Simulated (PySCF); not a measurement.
**C₄H₆ClGa: core binding energies at several levels of theory**

How much do the core binding energies of C₄H₆ClGa (`ClC1=C[CH2][GaH][CH2]1`) depend on the level of theory, and what does each level cost?

Computed with PySCF 2.14.0, with density-fitted response routines of our own, on a single molecule in the gas phase. Atoms are numbered from 0 throughout.

### 1 Starting geometry

12 atoms, charge 0, multiplicity 1; geometry from: GFN2-xTB. The atoms were then displaced at random by about 0.01 Å, so the start is not that level's minimum.

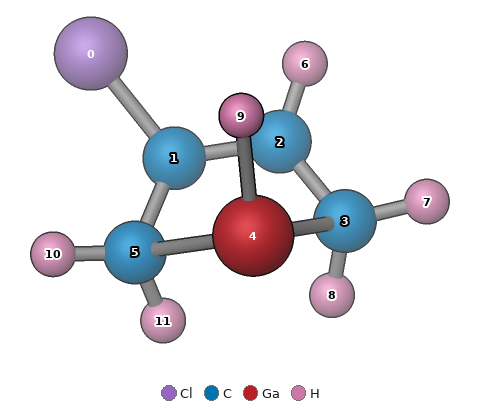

As it starts; chlorine purple, carbon blue, gallium red, hydrogen pink, atoms numbered; sticks join atoms by distance.

### 2 Geometry optimisation at PBE0-D3(BJ)/def2-SVP

Job settings and geometry (Å):

```
{"job": {"xc": "PBE0", "basis": "def2-SVP", "d3": "d3bj", "grid": 1, "shake": 0.01, "kind": "geom"}, "charge": 0, "multiplicity": 1}
Cl     1.778970    -0.993850     1.712690
C      0.737500    -0.577480     0.368320
C     -0.649120    -0.665050     0.527140
C     -1.451380    -0.106990    -0.443410
Ga    -0.170880     1.678660    -0.242640
C      1.311540     0.097720    -0.733710
H     -1.014170    -0.988950     1.488830
H     -2.529850    -0.141260    -0.226290
H     -1.270170    -0.317690    -1.466680
H     -0.037150     1.974300     1.418540
H      2.384800     0.201740    -0.702670
H      0.949610    -0.189420    -1.709140
```

Command:

```bash
> OMP_NUM_THREADS=1 python probes_run.py task.json out
```

The driver reads the jobs from task.json and runs them one after another.

The program printed:

```text
step   0  E = -2539.94233672  max force = 0.043073
step   1  E = -2539.95997672  max force = 0.011889
step   2  E = -2539.96210275  max force = 0.011319
step   3  E = -2539.96371085  max force = 0.008417
step   4  E = -2539.96631504  max force = 0.004730
step   5  E = -2539.96664183  max force = 0.005630
step   6  E = -2539.96706030  max force = 0.003319
step   7  E = -2539.96718082  max force = 0.001608
step   8  E = -2539.96721558  max force = 0.000730
step   9  E = -2539.96723885  max force = 0.000399
step  10  E = -2539.96725228  max force = 0.000301
optimisation converged
```

Run time: 1.8 min. Hardware: 1 thread of Arm Neoverse V1, shared host; peak memory 0.54 GiB.

Relaxation path:

```csv
step,energy from step 0 (eV),largest force component (eV/Å)
0,0.0000,2.2149
1,-0.4800,0.6114
2,-0.5379,0.5820
3,-0.5816,0.4328
4,-0.6525,0.2432
5,-0.6614,0.2895
6,-0.6728,0.1707
7,-0.6760,0.0827
8,-0.6770,0.0375
9,-0.6776,0.0205
10,-0.6780,0.0155
```

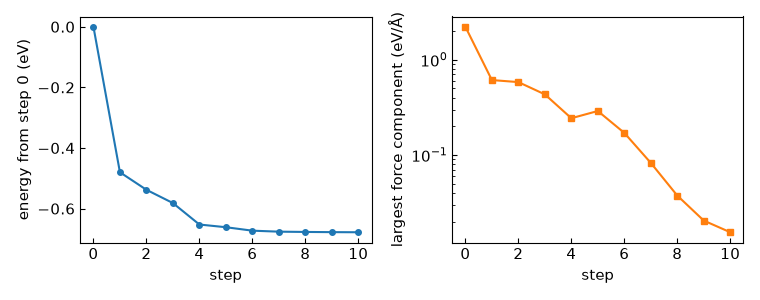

Energy and largest force along the relaxation.

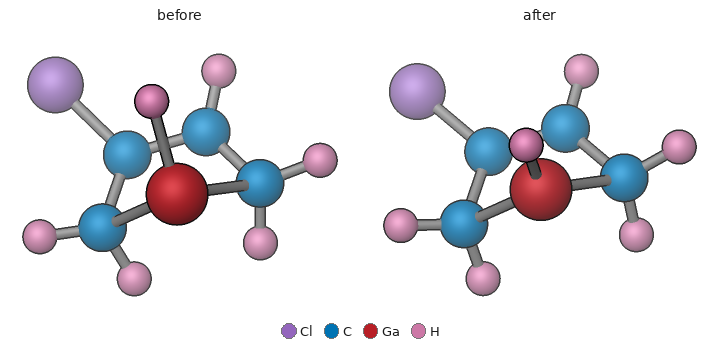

Before and after, at one scale.

Distances of close pairs at the start and the end, largest changes first:

```csv
bond,before (Å),after (Å),change (Å)
Ga4–C5,2.222,2.020,-0.202
C3–Ga4,2.206,2.005,-0.202
Ga4–H9,1.693,1.561,-0.132
C2–C3,1.377,1.492,+0.115
C2–Ga4,2.513,2.401,-0.112
C1–Ga4,2.508,2.401,-0.107
C1–C5,1.414,1.485,+0.071
C3–H8,1.060,1.100,+0.040
```

The final coordinates are the input of the step that follows.

```csv
at the end point,value
point group (found at 0.08 Å tolerance),C1
"rotational constants (GHz, main isotopes)","4.291, 1.207, 1.058"
dipole moment (D),1.78
```

### 3 X-ray photoelectron lines: SCAN, X2C

Job settings and geometry (Å):

```
{"job": {"kind": "xps"}, "charge": 0, "multiplicity": 1}
Cl     1.846429    -1.394222     1.565827
C      0.761429    -0.672381     0.414899
C     -0.590632    -0.785571     0.582922
C     -1.494574    -0.057083    -0.354279
Ga    -0.183028     1.450473    -0.190648
C      1.319239     0.185114    -0.661731
H     -0.980861    -1.320164     1.454038
H     -2.519001     0.046353     0.021281
H     -1.502509    -0.452923    -1.380777
H     -0.166376     2.726383     0.707911
H      2.362855     0.468830    -0.488876
H      1.188093    -0.227165    -1.673090
```

With the program's defaults for keys left out, this is: delta-SCF UKS SCAN, pcX-2 on the ionised atom, pcseg-1 elsewhere, spin-free X2C.

The program printed:

```text
ground state, core basis on atom 0 (Cl), 173 functions
  cycle   1  E = -2557.25867441  |g| = 5.31e-01
  cycle   2  E = -2557.11568010  |g| = 8.29e-01
  cycle   3  E = -2557.32682272  |g| = 1.51e-01
  cycle   4  E = -2557.33345411  |g| = 6.63e-02
  cycle   5  E = -2557.33454614  |g| = 1.91e-02
  cycle   6  E = -2557.33462993  |g| = 1.13e-02
  cycle   7  E = -2557.33466243  |g| = 2.57e-03
  cycle   8  E = -2557.33466480  |g| = 7.63e-04
  cycle   9  E = -2557.33466531  |g| = 2.43e-04
  E(ground) = -2557.58920347 Eh
hole in Cl 1s of atom 0
  cycle   1  E = -2452.12970282  |g| = 5.47e+00
  cycle   2  E = -2451.15389364  |g| = 2.55e+00
  cycle   3  E = -2441.82326081  |g| = 3.26e+00
  cycle   4  E = -2453.31884694  |g| = 3.48e-01
  cycle   5  E = -2453.29243467  |g| = 4.21e-01
  cycle   6  E = -2453.37821134  |g| = 7.13e-02
  cycle   7  E = -2453.38043384  |g| = 3.61e-02
  cycle   8  E = -2453.38101844  |g| = 1.45e-02
  cycle   9  E = -2453.38111730  |g| = 6.47e-03
  cycle  10  E = -2453.38114412  |g| = 1.69e-03
  cycle  11  E = -2453.38114294  |g| = 6.28e-04
  cycle  12  E = -2453.38114398  |g| = 1.26e-04
  E(ion) = -2453.64392576 Eh   <S^2> = 0.7526   hole on atom = 1.000   binding energy = 2828.495 eV
hole in Cl 2p of atom 0
  cycle   1  E = -2549.26567618  |g| = 1.71e+00
  cycle   2  E = -2547.83621186  |g| = 1.81e+00
  cycle   3  E = -2549.04016089  |g| = 9.94e-01
  cycle   4  E = -2549.69946399  |g| = 2.63e-01
  cycle   5  E = -2549.72077525  |g| = 1.83e-01
  cycle   6  E = -2549.73650813  |g| = 5.90e-02
  cycle   7  E = -2549.73843213  |g| = 2.01e-02
  cycle   8  E = -2549.73861983  |g| = 7.93e-03
  cycle   9  E = -2549.73865538  |g| = 1.99e-03
  cycle  10  E = -2549.73865601  |g| = 6.20e-04
  cycle  11  E = -2549.73865811  |g| = 2.03e-04
  E(ion) = -2550.00101663 Eh   <S^2> = 0.7519   hole on atom = 1.001   binding energy = 206.485 eV
  2p3/2 = 205.886 eV   2p1/2 = 207.541 eV
ground state, core basis on atom 1 (C), 162 functions
  cycle   1  E = -2557.15358162  |g| = 5.85e-02
  cycle   2  E = -2557.15343731  |g| = 2.92e-02
  cycle   3  E = -2557.15334821  |g| = 3.35e-02
  cycle   4  E = -2557.15368072  |g| = 4.87e-03
  cycle   5  E = -2557.15368381  |g| = 8.48e-04
  cycle   6  E = -2557.15367992  |g| = 3.63e-04
  E(ground) = -2557.42219418 Eh
hole in C 1s of atom 1
  cycle   1  E = -2545.83279565  |g| = 1.53e+00
  cycle   2  E = -2543.79129671  |g| = 2.52e+00
  cycle   3  E = -2546.29854692  |g| = 4.98e-01
  cycle   4  E = -2546.34169225  |g| = 3.91e-01
  cycle   5  E = -2546.43002972  |g| = 1.12e-01
  cycle   6  E = -2546.43608584  |g| = 2.52e-02
  cycle   7  E = -2546.43630991  |g| = 2.00e-02
  cycle   8  E = -2546.43658447  |g| = 7.35e-03
  cycle   9  E = -2546.43665797  |g| = 4.35e-03
  cycle  10  E = -2546.43670209  |g| = 3.35e-03
  cycle  11  E = -2546.43671623  |g| = 1.36e-03
  cycle  12  E = -2546.43671915  |g| = 4.51e-04
  E(ion) = -2546.70161960 Eh   <S^2> = 0.8174   hole on atom = 1.000   binding energy = 291.722 eV
ground state, core basis on atom 2 (C), 162 functions
  cycle   1  E = -2557.15197818  |g| = 5.91e-02
  cycle   2  E = -2557.15170979  |g| = 3.86e-02
  cycle   3  E = -2557.15157279  |g| = 4.40e-02
  cycle   4  E = -2557.15208014  |g| = 7.62e-03
  cycle   5  E = -2557.15209583  |g| = 7.97e-04
  cycle   6  E = -2557.15209563  |g| = 1.20e-04
  E(ground) = -2557.42081005 Eh
hole in C 1s of atom 2
  cycle   1  E = -2545.88132667  |g| = 1.52e+00
  cycle   2  E = -2544.59350728  |g| = 2.16e+00
  cycle   3  E = -2546.35880757  |g| = 4.76e-01
  cycle   4  E = -2546.41484910  |g| = 3.45e-01
  cycle   5  E = -2546.47685758  |g| = 1.04e-01
  cycle   6  E = -2546.48089902  |g| = 3.88e-02
  cycle   7  E = -2546.48178699  |g| = 1.33e-02
  cycle   8  E = -2546.48193369  |g| = 5.55e-03
  cycle   9  E = -2546.48197881  |g| = 3.56e-03
  cycle  10  E = -2546.48200892  |g| = 1.76e-03
  cycle  11  E = -2546.48201540  |g| = 7.93e-04
  cycle  12  E = -2546.48201602  |g| = 3.54e-04
  E(ion) = -2546.74950250 Eh   <S^2> = 0.7984   hole on atom = 1.000   binding energy = 290.381 eV
ground state, core basis on atom 3 (C), 162 functions
  cycle   1  E = -2557.15111870  |g| = 5.85e-02
  cycle   2  E = -2557.15093661  |g| = 3.28e-02
  cycle   3  E = -2557.15085636  |g| = 3.65e-02
  cycle   4  E = -2557.15120393  |g| = 9.07e-03
  cycle   5  E = -2557.15122570  |g| = 7.30e-04
  cycle   6  E = -2557.15122465  |g| = 2.62e-04
  E(ground) = -2557.41976777 Eh
hole in C 1s of atom 3
  cycle   1  E = -2545.89976789  |g| = 1.51e+00
  cycle   2  E = -2544.89943202  |g| = 1.99e+00
  cycle   3  E = -2546.37828946  |g| = 4.51e-01
  cycle   4  E = -2546.40053474  |g| = 3.92e-01
  cycle   5  E = -2546.48838685  |g| = 7.58e-02
  cycle   6  E = -2546.49075234  |g| = 2.62e-02
  cycle   7  E = -2546.49113464  |g| = 9.63e-03
  cycle   8  E = -2546.49117548  |g| = 5.40e-03
  cycle   9  E = -2546.49119308  |g| = 1.56e-03
  cycle  10  E = -2546.49119881  |g| = 8.49e-04
  cycle  11  E = -2546.49119834  |g| = 5.23e-04
  cycle  12  E = -2546.49119764  |g| = 3.74e-04
  E(ion) = -2546.75790667 Eh   <S^2> = 0.7703   hole on atom = 1.000   binding energy = 290.124 eV
ground state, core basis on atom 5 (C), 162 functions
  cycle   1  E = -2557.15149693  |g| = 5.72e-02
  cycle   2  E = -2557.15146521  |g| = 1.96e-02
  cycle   3  E = -2557.15144545  |g| = 2.19e-02
  cycle   4  E = -2557.15156794  |g| = 2.16e-03
  cycle   5  E = -2557.15156547  |g| = 1.02e-03
  cycle   6  E = -2557.15156965  |g| = 1.93e-04
  E(ground) = -2557.41976116 Eh
hole in C 1s of atom 5
  cycle   1  E = -2545.89816712  |g| = 1.52e+00
  cycle   2  E = -2544.87221035  |g| = 2.02e+00
  cycle   3  E = -2546.36235641  |g| = 4.91e-01
  cycle   4  E = -2546.38033693  |g| = 4.44e-01
  cycle   5  E = -2546.48607887  |g| = 7.37e-02
  cycle   6  E = -2546.48842348  |g| = 2.45e-02
  cycle   7  E = -2546.48880229  |g| = 7.54e-03
  cycle   8  E = -2546.48884115  |g| = 3.21e-03
  cycle   9  E = -2546.48884708  |g| = 1.74e-03
  cycle  10  E = -2546.48885161  |g| = 9.52e-04
  cycle  11  E = -2546.48885068  |g| = 6.12e-04
  cycle  12  E = -2546.48885213  |g| = 4.20e-04
  E(ion) = -2546.75536783 Eh   <S^2> = 0.7699   hole on atom = 1.000   binding energy = 290.193 eV
```

It took 54 s on 1 thread of Arm Neoverse V1, shared host; peak memory 0.55 GiB.

Binding energies by hole, beside the orbital energy of the ground state; the difference holds orbital relaxation and, for a density functional, its self-interaction error:

```csv
hole,stands for,environment,ΔSCF (eV; 2p as the shell's mean),−ε (eV),⟨S²⟩
Cl1s on Cl0,Cl0,chlorine bonded to C,2828.50,2763.7,0.753
Cl2p on Cl0,Cl0,chlorine bonded to C,206.44,193.5,0.752
C1s on C1,C1,fully substituted alkene carbon bonded to Cl,291.72,275.7,0.817
C1s on C2,C2,alkene CH,290.38,274.3,0.798
C1s on C3,C3,allylic sp3 CH2 bonded to Ga,290.12,273.8,0.770
C1s on C5,C5,allylic sp3 CH2 bonded to Ga,290.19,273.9,0.770
```

With the spin-orbit splitting: Cl0 2p3/2 205.89, 2p1/2 207.54 eV. The table gives each 2p level as the mean over the whole 2p shell (two parts 2p3/2, one part 2p1/2), which differs a little from the single hole in the log.

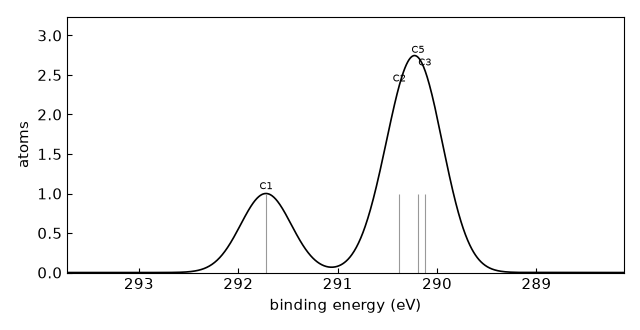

The C1s photoelectron lines, weighted by the number of atoms. Lines are broadened to a width of 0.60 eV (Gaussian).

### 4 X-ray photoelectron lines: B3LYP, X2C

The job, as its differences from that of step 3:

```diff
@@ -1,2 +1,2 @@
-{"job": {"kind": "xps"}, "charge": 0, "multiplicity": 1}
+{"job": {"kind": "xps", "xc": "B3LYP"}, "charge": 0, "multiplicity": 1}
 Cl     1.846429    -1.394222     1.565827
```

Method: delta-SCF UKS B3LYP, pcX-2 on the ionised atom, pcseg-1 elsewhere, spin-free X2C.

The program printed:

```text
ground state, core basis on atom 0 (Cl), 173 functions
  cycle   1  E = -2557.45831592  |g| = 4.50e-01
  cycle   2  E = -2557.40487712  |g| = 6.21e-01
  cycle   3  E = -2557.51136210  |g| = 9.15e-02
  cycle   4  E = -2557.51338677  |g| = 4.15e-02
  cycle   5  E = -2557.51380412  |g| = 1.24e-02
  cycle   6  E = -2557.51384251  |g| = 4.32e-03
  cycle   7  E = -2557.51384631  |g| = 1.16e-03
  cycle   8  E = -2557.51384618  |g| = 2.36e-04
  E(ground) = -2557.51746852 Eh
hole in Cl 1s of atom 0
  cycle   1  E = -2452.40067995  |g| = 5.52e+00
  cycle   2  E = -2451.96312817  |g| = 2.46e+00
  cycle   3  E = -2449.93029350  |g| = 2.11e+00
  cycle   4  E = -2453.58677958  |g| = 2.95e-01
  cycle   5  E = -2453.63323120  |g| = 1.96e-01
  cycle   6  E = -2453.65071969  |g| = 9.04e-02
  cycle   7  E = -2453.65506699  |g| = 2.62e-02
  cycle   8  E = -2453.65542578  |g| = 7.33e-03
  cycle   9  E = -2453.65545097  |g| = 2.96e-03
  cycle  10  E = -2453.65545847  |g| = 6.69e-04
  cycle  11  E = -2453.65545664  |g| = 2.94e-04
  E(ion) = -2453.65907532 Eh   <S^2> = 0.7513   hole on atom = 1.000   binding energy = 2826.131 eV
hole in Cl 2p of atom 0
  cycle   1  E = -2549.46618949  |g| = 1.66e+00
  cycle   2  E = -2548.78516310  |g| = 1.62e+00
  cycle   3  E = -2549.66566184  |g| = 6.54e-01
  cycle   4  E = -2549.91308445  |g| = 2.13e-01
  cycle   5  E = -2549.92818656  |g| = 1.23e-01
  cycle   6  E = -2549.93502557  |g| = 4.26e-02
  cycle   7  E = -2549.93602496  |g| = 7.53e-03
  cycle   8  E = -2549.93604990  |g| = 3.01e-03
  cycle   9  E = -2549.93605449  |g| = 9.86e-04
  cycle  10  E = -2549.93605481  |g| = 2.42e-04
  E(ion) = -2549.93965324 Eh   <S^2> = 0.7528   hole on atom = 1.001   binding energy = 206.203 eV
  2p3/2 = 205.497 eV   2p1/2 = 207.154 eV
ground state, core basis on atom 1 (C), 162 functions
  cycle   1  E = -2557.33106671  |g| = 4.50e-02
  cycle   2  E = -2557.33083892  |g| = 3.64e-02
  cycle   3  E = -2557.33101801  |g| = 2.48e-02
  cycle   4  E = -2557.33117498  |g| = 4.22e-03
  cycle   5  E = -2557.33118124  |g| = 7.73e-04
  cycle   6  E = -2557.33117930  |g| = 9.00e-05
  E(ground) = -2557.33464131 Eh
hole in C 1s of atom 1
  cycle   1  E = -2546.01620810  |g| = 1.53e+00
  cycle   2  E = -2544.51780091  |g| = 2.34e+00
  cycle   3  E = -2546.52508673  |g| = 4.13e-01
  cycle   4  E = -2546.57684619  |g| = 2.48e-01
  cycle   5  E = -2546.60861321  |g| = 6.71e-02
  cycle   6  E = -2546.61073482  |g| = 7.91e-03
  cycle   7  E = -2546.61079144  |g| = 3.91e-03
  cycle   8  E = -2546.61081450  |g| = 2.11e-03
  cycle   9  E = -2546.61082307  |g| = 1.29e-03
  cycle  10  E = -2546.61082674  |g| = 4.83e-04
  E(ion) = -2546.61425710 Eh   <S^2> = 0.7760   hole on atom = 1.000   binding energy = 291.717 eV
ground state, core basis on atom 2 (C), 162 functions
  cycle   1  E = -2557.32990985  |g| = 4.68e-02
  cycle   2  E = -2557.32956910  |g| = 4.36e-02
  cycle   3  E = -2557.32988064  |g| = 2.52e-02
  cycle   4  E = -2557.33004335  |g| = 4.15e-03
  cycle   5  E = -2557.33004716  |g| = 4.66e-04
  E(ground) = -2557.33356506 Eh
hole in C 1s of atom 2
  cycle   1  E = -2546.06363931  |g| = 1.53e+00
  cycle   2  E = -2545.02247566  |g| = 2.06e+00
  cycle   3  E = -2546.58136819  |g| = 3.77e-01
  cycle   4  E = -2546.62350169  |g| = 2.42e-01
  cycle   5  E = -2546.65357211  |g| = 6.55e-02
  cycle   6  E = -2546.65527058  |g| = 1.87e-02
  cycle   7  E = -2546.65546709  |g| = 5.79e-03
  cycle   8  E = -2546.65549212  |g| = 2.24e-03
  cycle   9  E = -2546.65550106  |g| = 9.66e-04
  cycle  10  E = -2546.65550334  |g| = 4.58e-04
  E(ion) = -2546.65902013 Eh   <S^2> = 0.7694   hole on atom = 1.000   binding energy = 290.469 eV
ground state, core basis on atom 3 (C), 162 functions
  cycle   1  E = -2557.32915100  |g| = 4.31e-02
  cycle   2  E = -2557.32910122  |g| = 2.10e-02
  cycle   3  E = -2557.32913353  |g| = 1.74e-02
  cycle   4  E = -2557.32920814  |g| = 2.47e-03
  cycle   5  E = -2557.32920963  |g| = 4.13e-04
  E(ground) = -2557.33283372 Eh
hole in C 1s of atom 3
  cycle   1  E = -2546.08351547  |g| = 1.52e+00
  cycle   2  E = -2545.31935537  |g| = 1.89e+00
  cycle   3  E = -2546.60761311  |g| = 3.41e-01
  cycle   4  E = -2546.62844069  |g| = 2.64e-01
  cycle   5  E = -2546.66554871  |g| = 4.51e-02
  cycle   6  E = -2546.66644577  |g| = 1.31e-02
  cycle   7  E = -2546.66654049  |g| = 3.83e-03
  cycle   8  E = -2546.66654805  |g| = 1.91e-03
  cycle   9  E = -2546.66655121  |g| = 5.30e-04
  cycle  10  E = -2546.66655185  |g| = 1.95e-04
  E(ion) = -2546.67021002 Eh   <S^2> = 0.7611   hole on atom = 1.000   binding energy = 290.145 eV
ground state, core basis on atom 5 (C), 162 functions
  cycle   1  E = -2557.32947371  |g| = 4.50e-02
  cycle   2  E = -2557.32927869  |g| = 3.44e-02
  cycle   3  E = -2557.32941408  |g| = 2.53e-02
  cycle   4  E = -2557.32958455  |g| = 5.40e-03
  cycle   5  E = -2557.32958989  |g| = 5.49e-04
  cycle   6  E = -2557.32959026  |g| = 1.04e-04
  E(ground) = -2557.33286606 Eh
hole in C 1s of atom 5
  cycle   1  E = -2546.08273277  |g| = 1.52e+00
  cycle   2  E = -2545.28997903  |g| = 1.91e+00
  cycle   3  E = -2546.59552438  |g| = 3.75e-01
  cycle   4  E = -2546.61306601  |g| = 3.18e-01
  cycle   5  E = -2546.66395528  |g| = 4.30e-02
  cycle   6  E = -2546.66479892  |g| = 1.12e-02
  cycle   7  E = -2546.66487903  |g| = 2.45e-03
  cycle   8  E = -2546.66488413  |g| = 1.24e-03
  cycle   9  E = -2546.66488643  |g| = 5.79e-04
  cycle  10  E = -2546.66488701  |g| = 1.73e-04
  E(ion) = -2546.66817728 Eh   <S^2> = 0.7609   hole on atom = 1.000   binding energy = 290.201 eV
```

Run time: 75 s. Hardware: 1 thread of Arm Neoverse V1, shared host; peak memory 0.75 GiB.

The holes in one table. −ε is the ground-state orbital energy:

```csv
hole,stands for,environment,ΔSCF (eV; 2p as the shell's mean),−ε (eV),⟨S²⟩
Cl1s on Cl0,Cl0,chlorine bonded to C,2826.13,2772.2,0.751
Cl2p on Cl0,Cl0,chlorine bonded to C,206.05,196.3,0.753
C1s on C1,C1,fully substituted alkene carbon bonded to Cl,291.72,279.0,0.776
C1s on C2,C2,alkene CH,290.47,277.7,0.769
C1s on C3,C3,allylic sp3 CH2 bonded to Ga,290.14,277.1,0.761
C1s on C5,C5,allylic sp3 CH2 bonded to Ga,290.20,277.1,0.761
```

With the spin-orbit splitting: Cl0 2p3/2 205.50, 2p1/2 207.15 eV. The table gives each 2p level as the mean over the whole 2p shell (two parts 2p3/2, one part 2p1/2), which differs a little from the single hole in the log.

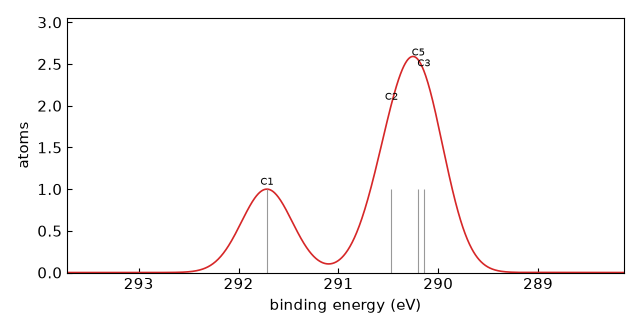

The C1s photoelectron lines, weighted by the number of atoms. Lines are broadened to a width of 0.60 eV (Gaussian).

(Part 1 of 4 ends here.)
